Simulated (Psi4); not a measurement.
Molecular dynamics, with input and output: BNH2Cl (part 1 of 2)

- system: BNH2Cl, multiplicity 2, SMILES N[B]Cl
- method: wB97X-D/pcseg-1, UKS (Psi4 1.11)

The geometry comes from this level: PBE0-D4/def2-TZVP.

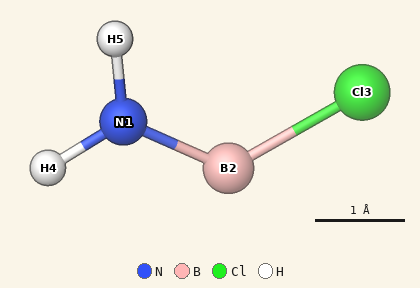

The structure as given in the input (ball-and-stick view, seen at a tilt; atoms are numbered from 1 in the order of the input).

The input (bclh2n_ase.py)
```python
import numpy as np
from ase.calculators.psi4 import Psi4
from ase.io import read
from ase import units
from ase.md.velocitydistribution import MaxwellBoltzmannDistribution, Stationary
from ase.md.verlet import VelocityVerlet

a = read('bclh2n.xyz')
calc = Psi4(atoms=a, method='wb97x-d', basis='pcseg-1', memory='1600MB', num_threads=1, charge=0, multiplicity=2, label='calc', reference='uks')
a.calc = calc

MaxwellBoltzmannDistribution(a, temperature_K=300.0, rng=np.random.default_rng(207))
Stationary(a)
dyn = VelocityVerlet(a, 0.5 * units.fs)
def show():
    ep, ek = a.get_potential_energy(), a.get_kinetic_energy()
    print(f'step {dyn.nsteps:3d}  Epot {ep:14.6f}  Ekin {ek:9.6f}  Etot {ep + ek:14.6f} eV  T {a.get_temperature():7.1f} K')
dyn.attach(show)
dyn.run(25)
```

File bclh2n.xyz
```
5
BClH2N
N     -0.334000     0.412100    -0.256700
B     -0.098400    -0.544600     0.704400
Cl     1.343200    -1.526200     0.784600
H     -1.176700     0.959900    -0.273100
H      0.315800     0.625100    -1.000600
```

Machine: 1 thread of AMD EPYC (Zen 5), 32 GiB of memory available, shared host.

Command:
```bash
python bclh2n_ase.py
```

Log
```
gradient() will perform analytic gradient computation.

   => Loading Basis Set <=

    Name: PCSEG-1
    Role: ORBITAL
    Keyword: BASIS

   => WB97X-D: Empirical Dispersion <=

    Chai and Head-Gordon Dispersion Correction

        s6 =       1.000000

         ---------------------------------------------------------
                                   SCF
                              UKS Reference
                        1 Threads,   1525 MiB Core
         ---------------------------------------------------------

  ==> Geometry <==

    Molecular point group: c1
    Full point group: C1

    Geometry (in Angstrom), charge = 0, multiplicity = 2:

       Center              X                  Y                   Z               Mass
    ------------   -----------------  -----------------  -----------------  -----------------
         N           -0.947927927160     1.202407288059    -0.749975899266    14.003074004430
         B           -0.809788585887     0.259101166167     0.261059806737    11.009305360000
         CL           0.682113007853    -0.661411441179     0.274311025405    34.968852682000
         H           -1.493473059008     2.031528990437    -0.579602190655     1.007825032230
         H           -0.157204883023     1.380647769600    -1.369606138404     1.007825032230

  Running in c1 symmetry.

  Rotational constants: A =      2.32194  B =      0.19351  C =      0.17931 [cm^-1]
  Rotational constants: A =  69610.01920  B =   5801.18782  C =   5375.63540 [MHz]
  Nuclear repulsion =   78.444554125017362

  Charge       = 0
  Multiplicity = 2
  Electrons    = 31
  Nalpha       = 16
  Nbeta        = 15

  ==> Algorithm <==

  SCF Algorithm Type is DF.
  DIIS enabled.
  MOM disabled.
  Fractional occupation disabled.
  Guess Type is SAD.
  Energy threshold   = 1.00e-08
  Density threshold  = 1.00e-08
  Integral threshold = 1.00e-12

  ==> Primary Basis <==

  Basis Set: PCSEG-1
    Blend: PCSEG-1
    Number of shells: 26
    Number of basis functions: 56
    Number of Cartesian functions: 59
    Spherical Harmonics?: true
    Max angular momentum: 2

  ==> DFT Potential <==

   => LibXC <=

    Version 7.1.2

   => Composite Functional: WB97X-D <=

    wB97X-D Hyb-GGA Exchange-Correlation Functional

    Deriv               =              1
    GGA                 =           TRUE
    Meta                =          FALSE

    Exchange Hybrid     =           TRUE
    MP2 Hybrid          =          FALSE

   => Exchange-Correlation Functionals <=

    1.0000   wB97X-D range-separated functional

   => Exact (HF) Exchange <=

    0.7780            HF,LR [omega = 0.2000]
    0.2220               HF

   => LibXC Density Thresholds  <==

    XC_HYB_GGA_XC_WB97X_D:  1.00E-14

   => Molecular Quadrature <=

    Radial Scheme          =       TREUTLER
    Pruning Scheme         =           NONE
    Nuclear Scheme         =       TREUTLER

    Blocking Scheme        =         OCTREE
    BS radius alpha        =              1
    Pruning alpha          =              1
    Radial Points          =             75
    Spherical Points       =            302
    Total Points           =         107893
    Total Blocks           =            858
    Max Points             =            256
    Max Functions          =             56
    Weights Tolerance      =       1.00E-15

   => Loading Basis Set <=

    Name: (PCSEG-1 AUX)
    Role: JKFIT
    Keyword: DF_BASIS_SCF

  ==> Integral Setup <==

  DFHelper Memory: AOs need 0.023 GiB; user supplied 0.965 GiB.
  SCF_SUBTYPE=INCORE selected. In-core MEM_DF algorithm will be used.
  Using in-core AOs.

  ==> MemDFJK: Density-Fitted J/K Matrices <==

    J tasked:                   Yes
    K tasked:                   Yes
    wK tasked:                  Yes
    Omega:                2.000E-01
    Memory [MiB]:               987
    Algorithm:                 Core
    Schwarz Cutoff:           1E-12
    Mask sparsity (%):       1.2117
    Fitting Condition:        1E-10

   => Auxiliary Basis Set <=

  Basis Set: (PCSEG-1 AUX)
    Blend: DEF2-UNIVERSAL-JKFIT
    Number of shells: 100
    Number of basis functions: 316
    Number of Cartesian functions: 377
    Spherical Harmonics?: true
    Max angular momentum: 4

  Cached 100.0% of DFT collocation blocks in 0.153 [GiB].

  Minimum eigenvalue in the overlap matrix is 1.5840130170E-02.
  Reciprocal condition number of the overlap matrix is 3.3100916149E-03.
    Using symmetric orthogonalization.

  ==> Pre-Iterations <==

  SCF Guess: Superposition of Atomic Densities via on-the-fly atomic UHF (no occupation information).

   -------------------------
    Irrep   Nso     Nmo
   -------------------------
     A         56      56
   -------------------------
    Total      56      56
   -------------------------

  ==> Iterations <==

                           Total Energy        Delta E     RMS |[F,P]|

   @DF-UKS iter SAD:  -540.46713438651216   -5.40467e+02   0.00000e+00
   @DF-UKS iter   1:  -540.77868335202140   -3.11549e-01   1.11767e-02 DIIS/ADIIS
   @DF-UKS iter   2:  -540.77434299248080    4.34036e-03   1.13334e-02 DIIS/ADIIS
   @DF-UKS iter   3:  -540.94859831481540   -1.74255e-01   8.00209e-04 DIIS/ADIIS
   @DF-UKS iter   4:  -540.94974920775826   -1.15089e-03   2.05458e-04 DIIS/ADIIS
   @DF-UKS iter   5:  -540.94985806660713   -1.08859e-04   4.52281e-05 DIIS
   @DF-UKS iter   6:  -540.94986780179397   -9.73519e-06   1.83855e-05 DIIS
   @DF-UKS iter   7:  -540.94987020386736   -2.40207e-06   8.52190e-06 DIIS
   @DF-UKS iter   8:  -540.94987080365638   -5.99789e-07   3.83387e-06 DIIS
   @DF-UKS iter   9:  -540.94987088368430   -8.00279e-08   1.19941e-06 DIIS
   @DF-UKS iter  10:  -540.94987089779249   -1.41082e-08   2.86803e-07 DIIS
   @DF-UKS iter  11:  -540.94987089839151   -5.99016e-10   1.03801e-07 DIIS
   @DF-UKS iter  12:  -540.94987089846154   -7.00311e-11   2.84709e-08 DIIS
   @DF-UKS iter  13:  -540.94987089846768   -6.13909e-12   6.05110e-09 DIIS
  Energy and wave function converged.

  ==> Post-Iterations <==

   Electrons on quadrature grid:
      Nalpha   =   16.0000002183 ; deviation = 2.183e-07
      Nbeta    =   15.0000003532 ; deviation = 3.532e-07
      Ntotal   =   31.0000005716 ; deviation = 5.716e-07

   @Spin Contamination Metric:   3.459898435E-03
   @S^2 Expected:                7.500000000E-01
   @S^2 Observed:                7.534598984E-01
   @S   Expected:                5.000000000E-01
   @S   Observed:                5.000000000E-01

    Orbital Energies [Eh]
    ---------------------

    Alpha Occupied:

       1A   -101.671814     2A    -14.454921     3A     -9.569516
       4A     -7.320716     5A     -7.314309     6A     -7.313808
       7A     -6.926726     8A     -1.004265     9A     -0.929600
      10A     -0.631091    11A     -0.619322    12A     -0.519662
      13A     -0.453520    14A     -0.425109    15A     -0.385631
      16A     -0.300316

    Alpha Virtual:

      17A      0.059899    18A      0.120071    19A      0.156476
      20A      0.182187    21A      0.251206    22A      0.326261
      23A      0.345480    24A      0.376893    25A      0.459386
      26A      0.480620    27A      0.493248    28A      0.570122
      29A      0.628725    30A      0.670992    31A      0.734378
      32A      0.765974    33A      0.791054    34A      0.806526
      35A      0.827648    36A      0.833257    37A      0.864959
      38A      0.987976    39A      1.150080    40A      1.256607
      41A      1.419516    42A      1.474396    43A      1.650541
      44A      1.739128    45A      1.897255    46A      1.966227
      47A      2.019768    48A      2.071128    49A      2.263523
      50A      2.366418    51A      2.454115    52A      2.741554
      53A      2.758583    54A      3.009063    55A      3.291102
      56A      3.430129

    Beta Occupied:

       1A   -101.671093     2A    -14.454612     3A     -9.568774
       4A     -7.319324     5A     -7.313844     6A     -7.312516
       7A     -6.916259     8A     -1.000865     9A     -0.924693
      10A     -0.624348    11A     -0.608343    12A     -0.506077
      13A     -0.448366    14A     -0.414874    15A     -0.386388

    Beta Virtual:

      16A     -0.018944    17A      0.083428    18A      0.124659
      19A      0.162892    20A      0.191830    21A      0.256356
      22A      0.338229    23A      0.361527    24A      0.424310
      25A      0.465463    26A      0.484064    27A      0.494574
      28A      0.586372    29A      0.636484    30A      0.687849
      31A      0.738487    32A      0.767073    33A      0.798881
      34A      0.809792    35A      0.830659    36A      0.839647
      37A      0.876764    38A      0.992512    39A      1.163156
      40A      1.259079    41A      1.450119    42A      1.486374
      43A      1.699170    44A      1.776121    45A      1.921763
      46A      1.986242    47A      2.042128    48A      2.079906
      49A      2.270698    50A      2.375420    51A      2.461333
      52A      2.746859    53A      2.765451    54A      3.015246
      55A      3.292976    56A      3.433679

    Final Occupation by Irrep:
              A
    DOCC [    15 ]
    SOCC [     1 ]
    NA   [    16 ]
    NB   [    15 ]

  @DF-UKS Final Energy:  -540.94987089846768

   => Energetics <=

    Nuclear Repulsion Energy =             78.4445541250173619
    One-Electron Energy =                -899.7925694936835725
    Two-Electron Energy =                 309.1124423155808358
    DFT Exchange-Correlation Energy =     -28.7137315496406380
    Empirical Dispersion Energy =          -0.0005662957415488
    VV10 Nonlocal Energy =                  0.0000000000000000
    Total Energy =                       -540.9498708984675659

  UHF NO Occupations:
  HONO-2 :   14  A 1.9995183
  HONO-1 :   15  A 1.9989642
  HONO-0 :   16  A 1.0000000
  LUNO+0 :   17  A 0.0010358
  LUNO+1 :   18  A 0.0004817
  LUNO+2 :   19  A 0.0001396
  LUNO+3 :   20  A 0.0000459

Computation Completed

Properties will be evaluated at   0.000000,   0.000000,   0.000000 [a0]

Properties computed using the SCF density matrix

 Multipole Moments:

 ------------------------------------------------------------------------------------
     Multipole            Electronic (a.u.)      Nuclear  (a.u.)        Total (a.u.)
 ------------------------------------------------------------------------------------

 L = 1.  Multiply by 2.5417464519 to convert [e a0] to [Debye]
 Dipole X            :          1.2019257           -1.3968765           -0.1949508
 Dipole Y            :         -2.5995980            3.5537039            0.9541058
 Dipole Z            :          1.8616869           -2.3252195           -0.4635326
 Magnitude           :                                                    1.0785111

 ------------------------------------------------------------------------------------

	total time  =          3 seconds =       0.05 minutes

         ------------------------------------------------------------
                                   SCF GRAD
         ------------------------------------------------------------

  ==> Geometry <==

    Molecular point group: c1
    Full point group: C1

    Geometry (in Angstrom), charge = 0, multiplicity = 2:

       Center              X                  Y                   Z               Mass
    ------------   -----------------  -----------------  -----------------  -----------------
         N           -0.947927927160     1.202407288059    -0.749975899266    14.003074004430
         B           -0.809788585887     0.259101166167     0.261059806737    11.009305360000
         CL           0.682113007853    -0.661411441179     0.274311025405    34.968852682000
         H           -1.493473059008     2.031528990437    -0.579602190655     1.007825032230
         H           -0.157204883023     1.380647769600    -1.369606138404     1.007825032230

  Nuclear repulsion =   78.444554125017362

  ==> Basis Set <==

  Basis Set: PCSEG-1
    Blend: PCSEG-1
    Number of shells: 26
    Number of basis functions: 56
    Number of Cartesian functions: 59
    Spherical Harmonics?: true
    Max angular momentum: 2
```

Cost: the Psi4 run behind this (5 atoms in its input) took 92 s (wall time) on one thread of AMD EPYC 9R45 (Zen 5). The machine was shared with other jobs.
